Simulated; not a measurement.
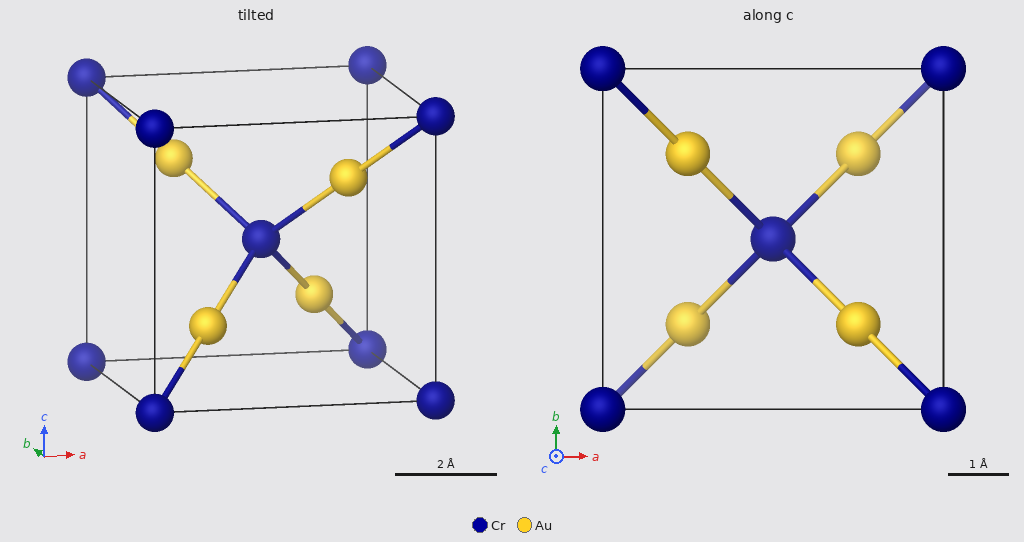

The figure gives a ball-and-stick picture of the atoms, viewed slightly off an axis and along the c axis. One conventional unit cell is outlined, and atoms on its boundary appear in each equivalent place. Cell: a = 5.77 Å, b = 5.77 Å, c = 5.77 Å, α = 90.00°, β = 90.00°, γ = 90.00°.

Origin of the cell: a structure type filled with these elements by a generator (whether the compound takes this form wasn't checked). Earlier steps of the study may have refined or changed the cell and positions. The program was used for an electronic-structure calculation on it.

### Summary of the structure:

It has the composition CrAu₂. The atoms follow space group Pn-3m (No. 224); the Bravais lattice is primitive cubic. This arrangement goes by the name cuprite (Cu₂O) type. Atoms per cell: 6 (2 Cr, 4 Au). Each Cr has four Au in a tetrahedral arrangement at about 2.5 Å. Au is linked to two Cr in a linear arrangement at about 2.5 Å. The bonds build a three-dimensional framework.

Level of theory and settings: unnamed code, DFT PBE, scalar-relativistic, plane waves, PAW, E_cut = 420 eV, an 8×8×8 k-point grid, Gaussian smearing of 0.1 eV, collinear spins.

### Which atoms carry magnetic moments in this run, and how do they order?

The state reached is ferromagnetic. Sizes: Cr 3.4 μB; net moment 8.0 μB in the run's cell of 6 atoms.

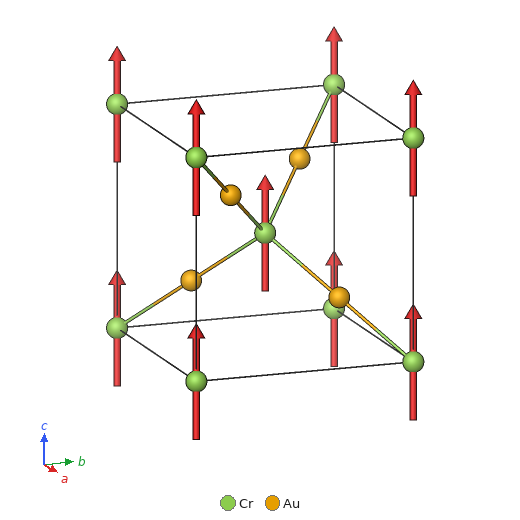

Site moments above 0.25 μB as arrows, small induced ones on non-metal atoms left out (red along the largest or up, blue against, purple across). The run's cell of 6 atoms is drawn.

### What does the calculation say: metal or gapped?

A metal: bands cross the Fermi level.

### How are the electrons shared out in a Bader analysis?

Cr +0.97 e; Au -0.49 e.

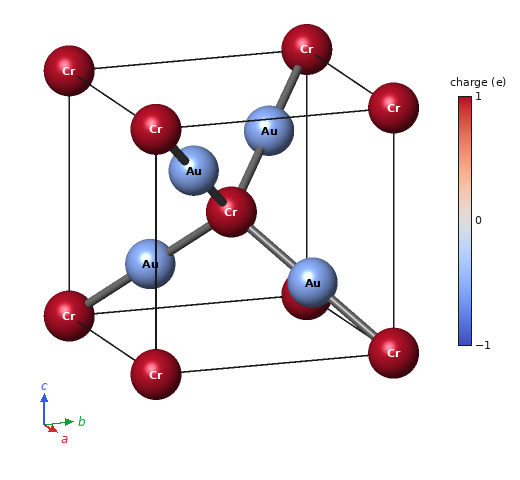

The atoms coloured by those charges. The run's cell of 6 atoms is drawn.

### Is this an equilibrium geometry for the method given?

Yes. All forces vanish to within 0.01 eV/Å. The pressure is 0.0 GPa, close to zero.

Run time: the run behind this (6 atoms in its input, 3 SCF iterations) took 3.3 min of wall time on one thread of Arm Neoverse V2, with a peak memory of 1.1 GiB. Launch command: `dft run input.yaml --threads 1 --pin off --max-ram 2560MiB --backend cpu --events-out ev --progress --plain --runs-dir out`. The host was shared with other jobs. The program was a development build.
